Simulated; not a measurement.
# How the conductance of Rh/LiH/Pt changes with thickness, part 6 of 6

How fast does the current through Rh/LiH/Pt fall with each added layer? The lower electrode is Rh fcc(001), the upper one Pt fcc(001); the barrier is LiH rock salt(001) (non-polar). In the first transport cell, after relaxation, the nearest pair of electrode and barrier is Rh–Li at 2.94 Å, along the normal, at the lower face and Pt–Li at 2.93 Å, along the normal, at the upper one. All share a net of side 2.772 Å, which strains the lower electrode by +2.4 %, the upper one by -1.2 % and the barrier by -2.2 %, against typed lattice constants near PBE's. The first steps treat the bulk electrodes alone.

PBE DFT, plane waves, PAW files (the session's first sound run).

So far, transmission at the Fermi level (a spin, zone mean): step 5 (T(E) of the junction) 0.0623; step 6 (conductance, atomic planes in the barrier 2, gap between the electrodes 7.91 Å) 0.180; step 7 (conductance on a fine mesh, atomic planes in the barrier 3, gap between the …) 0.108; step 8 (conductance on a fine mesh, 27 atoms) 0.0635; step 9 (conductance on a fine mesh, atomic planes in the barrier 5, gap between the …) 0.0374.

## Step 11: The series together

Times are for 4 threads of Arm Neoverse V1, shared host. Results by setting:

```
no.  gap between the electrodes (Å)  junction conductance (S/m²)  resistance-area product beyond the leads (Ω um²)     time  memory (GiB)
  1                            7.91                      1.80e14                                          0.005099  3.4 min           2.6
  2                            9.91                      1.10e14                                          0.008641  4.6 min           2.7
  3                           11.91                      6.37e13                                           0.01524    4 min           2.8
  4                           13.91                      3.66e13                                           0.02684  5.9 min           2.9
  5                           15.91                      2.09e13                                           0.04736  4.8 min           3.0
```

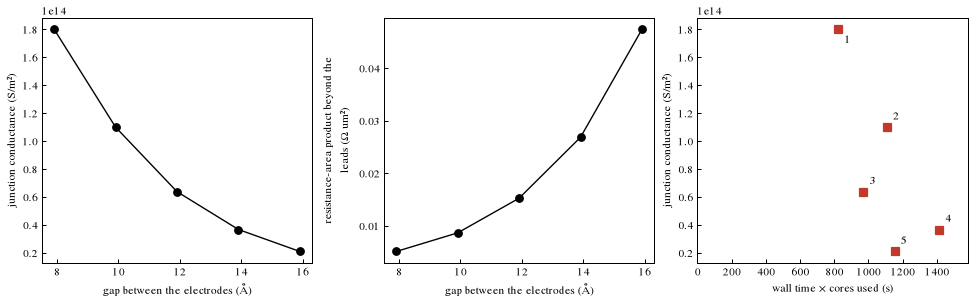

The series as plots; the last panel sets the first result against cost, with the runs numbered as in the table.

The runs together. The transmission, zone mean by energy, zero at the Fermi level:

```
energy (eV)   7.91    9.91   11.91   13.91    15.91
     -0.260  0.244   0.178   0.124  0.0798   0.0483
     -0.223  0.238   0.168   0.112  0.0711   0.0454
     -0.185  0.228   0.151  0.0951  0.0583   0.0354
     -0.147  0.223   0.145  0.0902  0.0547   0.0328
     -0.110  0.217   0.143  0.0894  0.0534   0.0314
     -0.072  0.201   0.133  0.0813  0.0472   0.0269
     -0.035  0.195   0.124  0.0707  0.0402   0.0229
      0.003  0.180   0.108  0.0635  0.0374   0.0218
      0.040  0.160  0.0934  0.0532  0.0299   0.0166
      0.077  0.152  0.0888  0.0505  0.0282   0.0155
      0.115  0.153  0.0907  0.0500  0.0273   0.0150
      0.152  0.149  0.0852  0.0463  0.0257   0.0140
      0.190  0.135  0.0763  0.0423  0.0232   0.0125
      0.228  0.127  0.0702  0.0380  0.0202   0.0107
      0.265  0.120  0.0650  0.0347  0.0183  0.00962
```

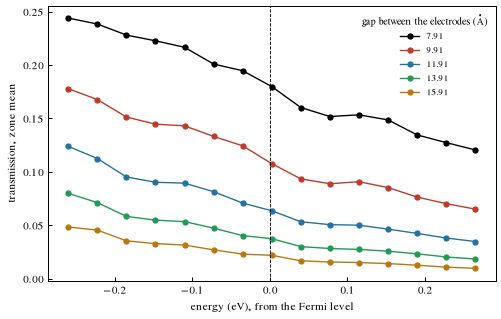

Transmission, zone mean, plotted against energy.

## Step 12: Fit against thickness

This step: Fit of the logarithm of the conductance against the barrier's thickness, from PBE DFT, plane waves, PAW files.

No new run: the logarithm is fitted against the thickness.

This step gave:

| Item | Value |
| --- | --- |
| decay constant of the conductance | 0.27 Å⁻¹ |
| r.m.s. misfit of ln G | 0.02 |

From the end points alone, β = ln(1.8e+14 / 2.09e+13) / 8.00 Å = 2.15 / 8.00 Å = 0.27 Å⁻¹.

## Step 13: A repeat with changed settings, 27 atoms

This step: PBE DFT, plane waves, PAW files; ballistic transmission by layer matching between semi-infinite leads; changed: crystal.lattice = [[2.2176, 0.0, 0.0], [0.0, 2.2176, 0.0], [0.0, 0.0, 46.96477923]].

System of this step: Rh/LiH/Pt. The cell holds 27 atoms: 11 Rh, 4 H, 4 Li and 8 Pt. Its edges and angles: a = 2.218 Å, b = 2.218 Å, c = 46.965 Å, α = 90.0°, β = 90.0°, γ = 90.0°. Regions: left electrode, 11 atoms (11 Rh); barrier, 8 atoms (4 H and 4 Li); right electrode, 8 atoms (8 Pt). Vacuum lies along c.

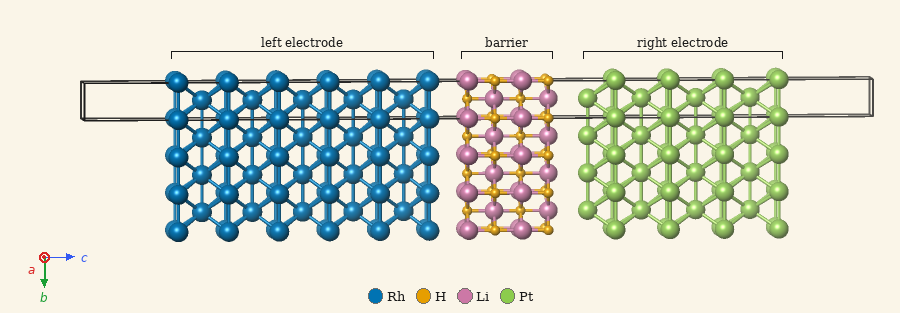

The cell of this step (rhodium blue, hydrogen orange, lithium pink, platinum green). 1×4×1 cells are drawn. Some periodic images of atoms are drawn too.

The setting was drawn as a possible misstep, on purpose. Where the input is shown as a difference, that is against the step before, not the twin.

input.yaml

```yaml
crystal:
  lattice:
    - [2.2176, 0.0, 0.0]
    - [0.0, 2.2176, 0.0]
    - [0.0, 0.0, 46.96477923]
  atoms:
    - { symbol: Rh, position: [0.0, 0.0, 0.1192382907] }
    - { symbol: Rh, position: [0.5, 0.5, 0.1512094499] }
    - { symbol: Rh, position: [0.0, 0.0, 0.1831806091] }
    - { symbol: Rh, position: [0.5, 0.5, 0.2151517682] }
    - { symbol: Rh, position: [0.0, 0.0, 0.2471229274] }
    - { symbol: Rh, position: [0.5, 0.5, 0.2790940866] }
    - { symbol: Rh, position: [0.0, 0.0, 0.3110652458] }
    - { symbol: Rh, position: [0.5, 0.5, 0.3430364049] }
    - { symbol: Rh, position: [0.0, 0.0, 0.3750075641] }
    - { symbol: Rh, position: [0.5, 0.5, 0.4069787233] }
    - { symbol: Rh, position: [0.0, 0.0, 0.4374659346] }
    - { symbol: H, position: [0.5, 0.5, 0.4875752237] }
    - { symbol: Li, position: [0.0, 0.0, 0.4875378799] }
    - { symbol: H, position: [0.0, 0.0, 0.5210453236] }
    - { symbol: Li, position: [0.5, 0.5, 0.521607928] }
    - { symbol: H, position: [0.5, 0.5, 0.5551019361] }
    - { symbol: Li, position: [0.0, 0.0, 0.5557328534] }
    - { symbol: H, position: [0.0, 0.0, 0.5884289515] }
    - { symbol: Li, position: [0.5, 0.5, 0.5904440854] }
    - { symbol: Pt, position: [0.5, 0.5, 0.6403373476] }
    - { symbol: Pt, position: [0.0, 0.0, 0.6738133836] }
    - { symbol: Pt, position: [0.5, 0.5, 0.7083047712] }
    - { symbol: Pt, position: [0.0, 0.0, 0.7427961588] }
    - { symbol: Pt, position: [0.5, 0.5, 0.7772875465] }
    - { symbol: Pt, position: [0.0, 0.0, 0.8117789341] }
    - { symbol: Pt, position: [0.5, 0.5, 0.8462703217] }
    - { symbol: Pt, position: [0.0, 0.0, 0.8807617093] }
kpoints:
  mp_grid: { grid: [10, 10, 1] }
scf:
  occupations: { method: fermi_dirac, width: 0.1 }
  max_iter: 150
hamiltonian:
  xc: pbe
output:
  transmission:
    kmesh: [12, 12]
    e_range: [-2, 3]
    de: 0.1
    leads: [[4, 5], [23, 24]]
  dos: { projected: true, e_range: [-6, 5], de: 0.05 }
  write_potential: true
  write_density: true
  volumetric_format: npy
```

Launch:

```bash
> dft run input.yaml --threads 4 --pin off --max-ram 12288MiB --backend cpu --events-out ev --progress --plain --runs-dir out
```

Numbers of over 12 decimals in the logs are rounded to 6 here.

What it wrote:

```text
[...]
Crystal: 27 atoms, lattice volume = 230.961 Å³
Basis set: ecut = 420 eV, 4593 PW (Γ)
Bands: 209, of which v1, the nominal top of the filled ones, is band 174 counted from 1 (173 counted from 0)
Symmetry: 8 space group operations
[...]
k-points: 21 of 100
[...]
SCF iter   1: F=—  HF=-171380.965771 eV  |F-HF|=—  |Δ(HF+E_count)|=         —  Δρ=2.51e-1  dr2=1.02e4  ethr=1.77e-3  ⟨swp⟩=11.5  Hψ=28841  notcnv=0  defer=305
[...]
SCF iter  14: F=-171318.145849 eV  HF=-171318.145849 eV  |F-HF|=5.08e-8  |Δ(HF+E_count)|=   2.81e-8  Δρ=3.19e-6  dr2=6.04e-8  ethr=2.88e-11  ⟨swp⟩=23.4  Hψ=27786  notcnv=0
SCF 1 converged in 14 iterations: F = -171318.145849 eV  dr2 = 6.04e-8
[...]
transmission: 143 of 1428 steps passed
transmission: 286 of 1428 steps passed
[...]
transmission: 1428 of 1428 steps passed
[...]
SCF converged after 14 iterations
Free energy (F): -171318.145849 eV
[...]
Internal energy: -171317.775196 eV  (E = F + TS)
E sigma→0 (E₀):  -171317.960522 eV
Entropy (-TS):   -0.370653 eV (-13.728 meV/atom)
Fermi energy:    30.225582 eV
[...]
--- Band table (eV; the first three rows and the last of 21) ---
  k-point 0: bands = [... 170 lower, 29.2129, 29.4258, 29.4267, 29.7125, 29.7125, 30.0627, 30.1539, 30.1672, ... 31 higher]
  k-point 1: bands = [... 170 lower, 28.5900, 29.0423, 29.2318, 29.2530, 29.3467, 29.6090, 29.7780, 30.2195, ... 31 higher]
  k-point 2: bands = [... 170 lower, 28.3153, 28.4163, 28.4303, 28.5207, 28.8033, 28.9773, 29.2179, 29.6127, ... 31 higher]
  k-point 20: bands = [... 170 lower, 32.5076, 32.5160, 32.5640, 32.5640, 32.5656, 33.0607, 33.0607, 33.8010, ... 31 higher]
--- Transmission ---
  basis      : 45 plane waves across, 51 finite elements along
  points     : 28, standing for a mesh of 12 x 12
[...]
channels       : 2.388889e0 a spin
[...]
slowest decay  : 0.0753 /Å at (0.5000, 0.2500)
[...]
channels       : 2.111111e0 a spin
[...]
slowest decay  : 0.0354 /Å at (0.5000, 0.4167)
  junction   : crystal 0 to crystal 1, 13.05 to 35.00 Å
    transmission   : 1.565246e-1 a spin
[...]
```

Elapsed: 2.4 min, on 4 threads of Arm Neoverse V1, shared host; peak memory 1.9 GiB; 8.7 min of CPU time.

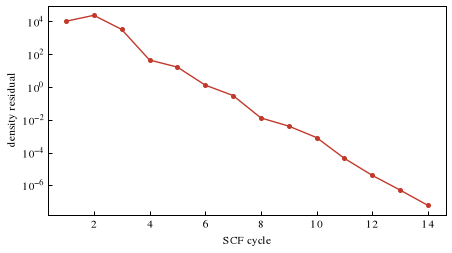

Residual by cycle in this run.

The run finished. A setting was moved off its sound value on purpose, so it serves as a test and not as the result.

The fault put into the input: a lattice far too small (crystal.lattice).

The transmission at the Fermi level, both spins, is 0.313 against 0.125 in the twin: a factor of 2.5.

Side by side:

```
                                           quantity    this run   sound run  difference
                                   free energy (eV)  -171318.15  -171497.57         179
                                  Fermi energy (eV)      30.226      12.486        17.7
transmission at the Fermi level (a spin, zone mean)     0.15652    0.062341      0.0942
                         channels of the lower lead      2.3889      1.9722       0.417
                         channels of the upper lead      2.1111      1.8194       0.292
             potential step in the lower lead (meV)        25.2         1.8        23.4
             potential step in the upper lead (meV)        11.1        13.5       -2.40
```

One result that differs is the potential step in the lower lead, 25.2 meV against 1.8 meV.

## Step 14: A check of the settings, 23 atoms

This step: PBE DFT, plane waves, PAW files; ballistic transmission by layer matching between semi-infinite leads; changed: output.transmission.leads = null.

System of this step: Rh/LiH/Pt. The cell holds 23 atoms: 11 Rh, 2 H, 2 Li and 8 Pt. Cell: a = 2.772 Å, b = 2.772 Å, c = 54.703 Å, α = 90.0°, β = 90.0°, γ = 90.0°. Regions: left electrode, 11 atoms (11 Rh); barrier, 4 atoms (2 H and 2 Li); right electrode, 8 atoms (8 Pt). Vacuum lies along c.

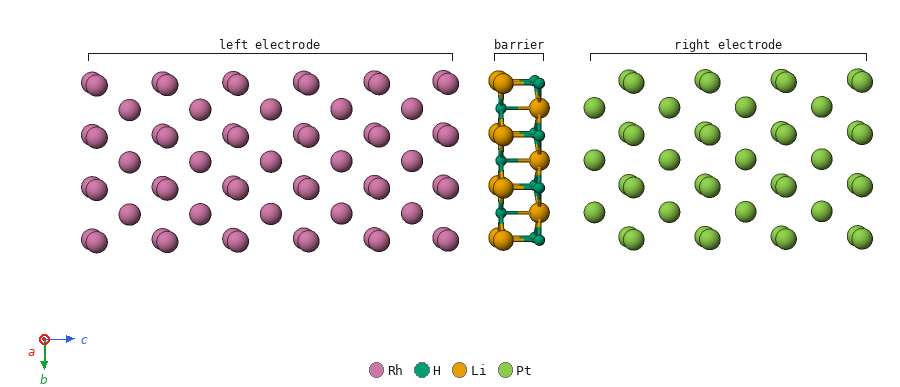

The cell of this step (rhodium pink, hydrogen teal, lithium orange, platinum green). 1×3×1 cells are drawn. Some periodic images of atoms are drawn too.

This run repeats an earlier one, its twin (the conductance run, 2 atomic planes between the electrodes), with one setting changed (output.transmission.leads; files written aside). It is meant to test whether the program finds a usable lead, or takes the one named. Where the input is shown as a difference, that is against the step before, not the twin.

input.yaml

```yaml
crystal:
  lattice:
    - [2.772, 0.0, 0.0]
    - [0.0, 2.772, 0.0]
    - [0.0, 0.0, 54.7033104381]
  atoms:
    - { symbol: Rh, position: [0.0, 0.0, 0.1279630052] }
    - { symbol: Rh, position: [0.5, 0.5, 0.1622735072] }
    - { symbol: Rh, position: [0.0, 0.0, 0.1965840092] }
    - { symbol: Rh, position: [0.5, 0.5, 0.2308945111] }
    - { symbol: Rh, position: [0.0, 0.0, 0.2652050131] }
    - { symbol: Rh, position: [0.5, 0.5, 0.299515515] }
    - { symbol: Rh, position: [0.0, 0.0, 0.333826017] }
    - { symbol: Rh, position: [0.5, 0.5, 0.368136519] }
    - { symbol: Rh, position: [0.0, 0.0, 0.4024470209] }
    - { symbol: Rh, position: [0.5, 0.5, 0.4367575229] }
    - { symbol: Rh, position: [0.0, 0.0, 0.4694754959] }
    - { symbol: H, position: [0.5, 0.5, 0.5232513022] }
    - { symbol: Li, position: [0.0, 0.0, 0.523211226] }
    - { symbol: H, position: [0.0, 0.0, 0.5583141296] }
    - { symbol: Li, position: [0.5, 0.5, 0.5604767116] }
    - { symbol: Pt, position: [0.5, 0.5, 0.6140206842] }
    - { symbol: Pt, position: [0.0, 0.0, 0.6499461755] }
    - { symbol: Pt, position: [0.5, 0.5, 0.6869613121] }
    - { symbol: Pt, position: [0.0, 0.0, 0.7239764486] }
    - { symbol: Pt, position: [0.5, 0.5, 0.7609915851] }
    - { symbol: Pt, position: [0.0, 0.0, 0.7980067217] }
    - { symbol: Pt, position: [0.5, 0.5, 0.8350218582] }
    - { symbol: Pt, position: [0.0, 0.0, 0.8720369948] }
kpoints:
  mp_grid: { grid: [10, 10, 1] }
scf:
  occupations: { method: fermi_dirac, width: 0.1 }
  max_iter: 150
hamiltonian:
  xc: pbe
output:
  transmission: { kmesh: [26, 26], e_range: [-0.26, 0.27], de: 0.0375 }
```

What it wrote:

```text
[...]
Crystal: 23 atoms, lattice volume = 420.339 Å³
Basis set: ecut = 420 eV, 8371 PW (Γ)
Bands: 204, of which v1, the nominal top of the filled ones, is band 170 counted from 1 (169 counted from 0)
Symmetry: 8 space group operations
[...]
k-points: 21 of 100
[...]
SCF iter   1: F=—  HF=-171055.118039 eV  |F-HF|=—  |Δ(HF+E_count)|=         —  Δρ=2.02e-2  dr2=1.13e2  ethr=1.77e-3  ⟨swp⟩=6.1  Hψ=15123  notcnv=0  defer=130
[...]
SCF iter  11: F=-171054.803932 eV  HF=-171054.803932 eV  |F-HF|=2.41e-8  |Δ(HF+E_count)|=   1.35e-8  Δρ=1.63e-6  dr2=2.85e-8  ethr=2.95e-11  ⟨swp⟩=11.8  Hψ=13106  notcnv=0
SCF 1 converged in 11 iterations: F = -171054.803932 eV  dr2 = 2.85e-8
[...]
transmission: 1439 of 14385 steps passed
transmission: 2877 of 14385 steps passed
[...]
transmission: 14385 of 14385 steps passed
SCF converged after 11 iterations
Free energy (F): -171054.803932 eV
[...]
Internal energy: -171053.749313 eV  (E = F + TS)
E sigma→0 (E₀):  -171054.276623 eV
Entropy (-TS):   -1.054619 eV (-45.853 meV/atom)
Fermi energy:    13.314012 eV
[...]
--- Band table (eV; the first three rows and the last of 21) ---
  k-point 0: bands = [... 166 lower, 12.9124, 12.9148, 13.0369, 13.1473, 13.1473, 13.1747, 13.2879, 13.3520, ... 30 higher]
  k-point 1: bands = [... 166 lower, 12.7541, 12.8976, 12.9464, 12.9958, 13.0234, 13.0507, 13.1075, 13.1600, ... 30 higher]
  k-point 2: bands = [... 166 lower, 12.6877, 12.7089, 12.7134, 12.7812, 12.8515, 12.8785, 12.9328, 13.1299, ... 30 higher]
  k-point 20: bands = [... 166 lower, 14.0379, 14.0409, 14.0425, 14.0809, 14.0809, 14.3808, 14.4756, 14.4876, ... 30 higher]
--- Transmission ---
  basis      : 69 plane waves across, 93 finite elements along
  points     : 105, standing for a mesh of 26 x 26
[...]
filled         : 3.8 meV under the level at which it is neutral
    channels       : 2.284024e0 a spin
[...]
slowest decay  : 0.0228 /Å at (0.4615, 0.2692)
[...]
filled         : 15.8 meV over the level at which it is neutral
    channels       : 2.097633e0 a spin
[...]
slowest decay  : 0.0176 /Å at (0.5000, 0.4231)
  junction   : crystal 0 to crystal 1, 16.14 to 39.92 Å
    transmission   : 1.797700e-1 a spin
[...]
resistance     : 5.0984e-3 Ω µm² beyond half of each lead's own
  junction   : crystal 0 to crystal 0, 16.14 to 68.97 Å
    transmission   : 1.255423e-10 a spin
[...]
resistance     : 1.3322e7 Ω µm² beyond half of each lead's own
  junction   : crystal 1 to crystal 0, 41.94 to 68.97 Å
    transmission   : 7.840325e-11 a spin
[...]
resistance     : 1.3786e7 Ω µm² beyond half of each lead's own
  junction   : crystal 1 to crystal 1, 41.94 to 94.62 Å
    transmission   : 8.650669e-11 a spin
[...]
resistance     : 2.0152e7 Ω µm² beyond half of each lead's own
```

Run time: 9.7 min. Hardware: 4 threads; peak memory 2.6 GiB.

This number moved little. The conductance is 1.8e14 S/m² against 1.8e14 S/m² in the twin: no change within 1 %, at 2.4 times the CPU time.

Side by side:

```
                                        quantity   this run  sound run  difference
                     junction conductance (S/m²)   1.800e14   1.799e14      1.0e10
resistance-area product beyond the leads (Ω um²)  0.0050984  0.0050986     -2.0e-7
```

## Step 15: Summary of results

```json
{
  "1/G at 7.91 Å gap": "0.00556 Ω um²",
  "1/G at 15.9 Å gap": "0.0478 Ω um²",
  "decay constant β": "0.27 Å⁻¹"
}
```

A fit of ln G against d gives β = 0.27 Å⁻¹, and step by step the slopes are 0.25, 0.27, 0.28 and 0.28 Å⁻¹. They agree within a fifth, so G falls as one exponential, by a factor of ten every 8.5 Å. A transmission of 0.062 across 12 Å is too high for tunnelling deep in a gap, so the spacer works as a low barrier at best. A semilocal functional narrows gaps, which tends to make the decay too slow. The program's largest error estimate on these conductances is 11 %, from the mesh across the current. No spin-orbit coupling, phonons, disorder or image charges enter; the interfaces are ordered, one cell wide and lattice-matched by strain. Semilocal gaps are too small, which can bring a band edge of the barrier nearer to the Fermi level than it is.

[Logs are printed without paths, hosts, clocks, repeated set-up lines and the standing remarks that a program may print on its own settings, such as how far it seeks lower states.]

[Hosts, paths, dates, database ids (printed as entryN), source tags and the programs' standing remarks are cut or masked in the printed files.]
